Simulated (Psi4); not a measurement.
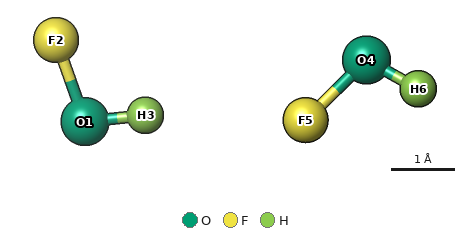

*The structure as given in the input (ball-and-stick view, seen on its broad side; atoms are numbered from 1 in the order of the input).*

Bond lengths as drawn: F–O 1.38 to 1.39 Å and H–O 0.97 Å.

# Interaction calculation, with input and output: H$_{2}$O$_{2}$F$_{2}$ (part 1 of 2)

System: H$_{2}$O$_{2}$F$_{2}$, SMILES OF.OF.
Method: SSAPT0/6-31+G*, RHF (Psi4 1.11).

The geometry comes from this level: GFN2-xTB.

## Log
```
Psi4 1.11 release

   => Loading Basis Set <=

    Name: 6-31+G*
    Role: ORBITAL
    Keyword: BASIS

   => Loading Basis Set <=

    Name: 6-31+G*
    Role: ORBITAL
    Keyword: BASIS

  //>>>>>>>>>>>>>>>>>>>>>>>>>>>>>>>>>>>//
  //              Dimer HF             //
  //<<<<<<<<<<<<<<<<<<<<<<<<<<<<<<<<<<<//

   => Loading Basis Set <=

    Name: 6-31+G*
    Role: ORBITAL
    Keyword: BASIS

         ---------------------------------------------------------
                                   SCF
                              RHF Reference
                        1 Threads,   1525 MiB Core
         ---------------------------------------------------------

  ==> Geometry <==

    Molecular point group: c1
    Full point group: C1

    Geometry (in Angstrom), charge = 0, multiplicity = 1:

       Center              X                  Y                   Z               Mass
    ------------   -----------------  -----------------  -----------------  -----------------
         O            0.958110000000    -1.869250000000     0.646250000000    15.994914619570
         F            1.224400000000    -1.448540000000     1.940030000000    18.998403162730
         H            0.549550000000    -1.080460000000     0.250890000000     1.007825032230
         O           -1.280480000000     1.904200000000    -0.692730000000    15.994914619570
         F           -0.449120000000     0.876890000000    -1.107010000000    18.998403162730
         H           -1.470470000000     2.370590000000    -1.523450000000     1.007825032230

  Running in c1 symmetry.

  Rotational constants: A =      0.67759  B =      0.04974  C =      0.04669 [cm^-1]
  Rotational constants: A =  20313.67407  B =   1491.05380  C =   1399.64446 [MHz]
  Nuclear repulsion =  109.652784839713135

  Charge       = 0
  Multiplicity = 1
  Electrons    = 36
  Nalpha       = 18
  Nbeta        = 18

  ==> Algorithm <==

  SCF Algorithm Type is DF.
  DIIS enabled.
  MOM disabled.
  Fractional occupation disabled.
  Guess Type is SAD.
  Energy threshold   = 1.00e-08
  Density threshold  = 1.00e-08
  Integral threshold = 1.00e-12

  ==> Primary Basis <==

  Basis Set: 6-31+G*
    Blend: 6-31+G*
    Number of shells: 36
    Number of basis functions: 80
    Number of Cartesian functions: 80
    Spherical Harmonics?: false
    Max angular momentum: 2

   => Loading Basis Set <=

    Name: (6-31+G* AUX)
    Role: JKFIT
    Keyword: DF_BASIS_SCF

  ==> Integral Setup <==

  DFHelper Memory: AOs need 0.023 GiB; user supplied 1.118 GiB.
  SCF_SUBTYPE=INCORE selected. In-core MEM_DF algorithm will be used.
  Using in-core AOs.

  ==> MemDFJK: Density-Fitted J/K Matrices <==

    J tasked:                   Yes
    K tasked:                   Yes
    wK tasked:                   No
    Memory [MiB]:              1144
    Algorithm:                 Core
    Schwarz Cutoff:           1E-12
    Mask sparsity (%):       9.4063
    Fitting Condition:        1E-10

   => Auxiliary Basis Set <=

  Basis Set: (6-31+G* AUX)
    Blend: HEAVY-AUG-CC-PVDZ-JKFIT
    Number of shells: 130
    Number of basis functions: 454
    Number of Cartesian functions: 454
    Spherical Harmonics?: false
    Max angular momentum: 3

  Minimum eigenvalue in the overlap matrix is 1.7849331146E-03.
  Reciprocal condition number of the overlap matrix is 2.8371635097E-04.
    Using symmetric orthogonalization.

  ==> Pre-Iterations <==

  SCF Guess: Superposition of Atomic Densities via on-the-fly atomic UHF (no occupation information).

   -------------------------
    Irrep   Nso     Nmo
   -------------------------
     A         80      80
   -------------------------
    Total      80      80
   -------------------------

  ==> Iterations <==

                           Total Energy        Delta E     RMS |[F,P]|

   @DF-RHF iter SAD:  -348.21688815468224   -3.48217e+02   0.00000e+00
   @DF-RHF iter   1:  -349.41870774681217   -1.20182e+00   4.35486e-03 DIIS/ADIIS
   @DF-RHF iter   2:  -349.47369644753871   -5.49887e-02   9.48496e-04 DIIS/ADIIS
   @DF-RHF iter   3:  -349.47623221697762   -2.53577e-03   3.06515e-04 DIIS/ADIIS
   @DF-RHF iter   4:  -349.47655967097296   -3.27454e-04   1.73616e-04 DIIS/ADIIS
   @DF-RHF iter   5:  -349.47663640775659   -7.67368e-05   3.07926e-05 DIIS
   @DF-RHF iter   6:  -349.47664163887930   -5.23112e-06   1.32406e-05 DIIS
   @DF-RHF iter   7:  -349.47664299209526   -1.35322e-06   4.99357e-06 DIIS
   @DF-RHF iter   8:  -349.47664335620408   -3.64109e-07   1.58146e-06 DIIS
   @DF-RHF iter   9:  -349.47664339151078   -3.53067e-08   3.43929e-07 DIIS
   @DF-RHF iter  10:  -349.47664339282795   -1.31718e-09   8.44438e-08 DIIS
   @DF-RHF iter  11:  -349.47664339289605   -6.80984e-11   2.42294e-08 DIIS
   @DF-RHF iter  12:  -349.47664339289827   -2.21689e-12   1.32629e-08 DIIS
   @DF-RHF iter  13:  -349.47664339289935   -1.08002e-12   3.30844e-09 DIIS
  Energy and wave function converged.

  ==> Post-Iterations <==

    Orbital Energies [Eh]
    ---------------------

    Doubly Occupied:

       1A    -26.389728     2A    -26.356338     3A    -20.724557
       4A    -20.692705     5A     -1.695549     6A     -1.661272
       7A     -1.332643     8A     -1.300571     9A     -0.812215
      10A     -0.779619    11A     -0.758135    12A     -0.728324
      13A     -0.724848    14A     -0.692931    15A     -0.622220
      16A     -0.590087    17A     -0.557610    18A     -0.526080

    Virtual:

      19A      0.109165    20A      0.125980    21A      0.153588
      22A      0.176960    23A      0.221829    24A      0.229094
      25A      0.247930    26A      0.270355    27A      0.279864
      28A      0.289032    29A      0.326896    30A      0.329151
      31A      0.354794    32A      0.357241    33A      0.379029
      34A      0.386404    35A      0.402102    36A      0.507852
      37A      0.542976    38A      0.583018    39A      1.195432
      40A      1.255858    41A      1.294243    42A      1.330858
      43A      1.349802    44A      1.364246    45A      1.370023
      46A      1.454708    47A      1.508180    48A      1.574088
      49A      1.702323    50A      1.730494    51A      1.761968
      52A      1.768292    53A      1.829772    54A      1.842636
      55A      1.864617    56A      1.885798    57A      1.889252
      58A      1.899171    59A      1.915677    60A      1.922290
      61A      2.095800    62A      2.132389    63A      2.180082
      64A      2.212930    65A      2.324072    66A      2.348950
      67A      2.404580    68A      2.433934    69A      2.718301
      70A      2.748510    71A      2.759820    72A      2.790601
      73A      2.816096    74A      2.873182    75A      3.565776
      76A      3.599506    77A      4.134085    78A      4.235880
      79A      5.863827    80A      5.888161

    Final Occupation by Irrep:
              A
    DOCC [    18 ]
    NA   [    18 ]
    NB   [    18 ]

  @DF-RHF Final Energy:  -349.47664339289935

   => Energetics <=

    Nuclear Repulsion Energy =            109.6527848397131351
    One-Electron Energy =                -704.3679906814058995
    Two-Electron Energy =                 245.2385624487934024
    Total Energy =                       -349.4766433928993479

Computation Completed

Properties will be evaluated at   0.000000,   0.000000,   0.000000 [a0]

Properties computed using the SCF density matrix

 Multipole Moments:

 ------------------------------------------------------------------------------------
     Multipole            Electronic (a.u.)      Nuclear  (a.u.)        Total (a.u.)
 ------------------------------------------------------------------------------------

 L = 1.  Multiply by 2.5417464519 to convert [e a0] to [Debye]
 Dipole X            :         -7.3417052            6.5717872           -0.7699180
 Dipole Y            :          7.9906842           -6.7559977            1.2346866
 Dipole Z            :        -12.2775508           11.0601513           -1.2173996
 Magnitude           :                                                    1.8971785

 ------------------------------------------------------------------------------------

	total time  =          1 seconds =       0.02 minutes

  //>>>>>>>>>>>>>>>>>>>>>>>>>>>>>>>>>>>//
  //            Monomer A HF           //
  //<<<<<<<<<<<<<<<<<<<<<<<<<<<<<<<<<<<//

  ==> Geometry <==

    Molecular point group: c1
    Full point group: C1

    Geometry (in Angstrom), charge = 0, multiplicity = 1:

       Center              X                  Y                   Z               Mass
    ------------   -----------------  -----------------  -----------------  -----------------
         O            0.958110000000    -1.869250000000     0.646250000000    15.994914619570
         F            1.224400000000    -1.448540000000     1.940030000000    18.998403162730
         H            0.549550000000    -1.080460000000     0.250890000000     1.007825032230
      Gh(O)          -1.280480000000     1.904200000000    -0.692730000000    15.994914619570
      Gh(F)          -0.449120000000     0.876890000000    -1.107010000000    18.998403162730
      Gh(H)          -1.470470000000     2.370590000000    -1.523450000000     1.007825032230

  Running in c1 symmetry.

  Rotational constants: A =      0.67759  B =      0.04974  C =      0.04669 [cm^-1]
  Rotational constants: A =  20313.67407  B =   1491.05380  C =   1399.64446 [MHz]
  Nuclear repulsion =   34.404352731485396

  Charge       = 0
  Multiplicity = 1
  Electrons    = 18
  Nalpha       = 9
  Nbeta        = 9

  ==> Iterations <==

                           Total Energy        Delta E     RMS |[F,P]|

   @DF-RHF iter SAD:  -174.10486987383916   -1.74105e+02   0.00000e+00
   @DF-RHF iter   1:  -174.70724604721764   -6.02376e-01   3.11750e-03 DIIS/ADIIS
   @DF-RHF iter   2:  -174.73542722578773   -2.81812e-02   6.71240e-04 DIIS/ADIIS
   @DF-RHF iter   3:  -174.73670762928356   -1.28040e-03   1.99443e-04 DIIS/ADIIS
   @DF-RHF iter   4:  -174.73686786708359   -1.60238e-04   1.00100e-04 DIIS/ADIIS
   @DF-RHF iter   5:  -174.73689490495650   -2.70379e-05   2.35765e-05 DIIS
   @DF-RHF iter   6:  -174.73689738641141   -2.48145e-06   9.32426e-06 DIIS
   @DF-RHF iter   7:  -174.73689801374141   -6.27330e-07   3.32619e-06 DIIS
   @DF-RHF iter   8:  -174.73689817498166   -1.61240e-07   1.09350e-06 DIIS
   @DF-RHF iter   9:  -174.73689819209005   -1.71084e-08   2.52776e-07 DIIS
   @DF-RHF iter  10:  -174.73689819283183   -7.41778e-10   5.85041e-08 DIIS
   @DF-RHF iter  11:  -174.73689819286366   -3.18323e-11   1.01507e-08 DIIS
   @DF-RHF iter  12:  -174.73689819286489   -1.22213e-12   2.99895e-09 DIIS
  Energy and wave function converged.

  ==> Post-Iterations <==

    Final Occupation by Irrep:
              A
    DOCC [     9 ]
    NA   [     9 ]
    NB   [     9 ]

  @DF-RHF Final Energy:  -174.73689819286489

   => Energetics <=

    Nuclear Repulsion Energy =             34.4043527314853961
    One-Electron Energy =                -311.4229598631877707
    Two-Electron Energy =                 102.2817089388374825
    Total Energy =                       -174.7368981928648850

Computation Completed

Properties will be evaluated at   0.000000,   0.000000,   0.000000 [a0]

Properties computed using the SCF density matrix

 Multipole Moments:

 ------------------------------------------------------------------------------------
     Multipole            Electronic (a.u.)      Nuclear  (a.u.)        Total (a.u.)
 ------------------------------------------------------------------------------------

 L = 1.  Multiply by 2.5417464519 to convert [e a0] to [Debye]
 Dipole X            :        -36.7361100           36.3470490           -0.3890610
 Dipole Y            :         55.4960790          -54.9368329            0.5592461
 Dipole Z            :        -43.8270536           43.2391258           -0.5879278
 Magnitude           :                                                    0.8998798

 ------------------------------------------------------------------------------------

	total time  =          1 seconds =       0.02 minutes

  //>>>>>>>>>>>>>>>>>>>>>>>>>>>>>>>>>>>//
  //            Monomer B HF           //
  //<<<<<<<<<<<<<<<<<<<<<<<<<<<<<<<<<<<//

  ==> Geometry <==

    Molecular point group: c1
    Full point group: C1

    Geometry (in Angstrom), charge = 0, multiplicity = 1:

       Center              X                  Y                   Z               Mass
    ------------   -----------------  -----------------  -----------------  -----------------
      Gh(O)           0.958110000000    -1.869250000000     0.646250000000    15.994914619570
      Gh(F)           1.224400000000    -1.448540000000     1.940030000000    18.998403162730
      Gh(H)           0.549550000000    -1.080460000000     0.250890000000     1.007825032230
         O           -1.280480000000     1.904200000000    -0.692730000000    15.994914619570
         F           -0.449120000000     0.876890000000    -1.107010000000    18.998403162730
         H           -1.470470000000     2.370590000000    -1.523450000000     1.007825032230

  Running in c1 symmetry.

  Rotational constants: A =      0.67759  B =      0.04974  C =      0.04669 [cm^-1]
  Rotational constants: A =  20313.67407  B =   1491.05380  C =   1399.64446 [MHz]
  Nuclear repulsion =   34.432873690538742

  Charge       = 0
  Multiplicity = 1
  Electrons    = 18
  Nalpha       = 9
  Nbeta        = 9

  ==> Iterations <==

                           Total Energy        Delta E     RMS |[F,P]|
```

Cost: the Psi4 run behind this (6 atoms in its input) took 4.2 s of wall time on one thread of AMD EPYC 7B13 (Zen 3). Launch command: `psi4 -i job.dat -o job.out -n 1`. The host was shared, so the time is rough.
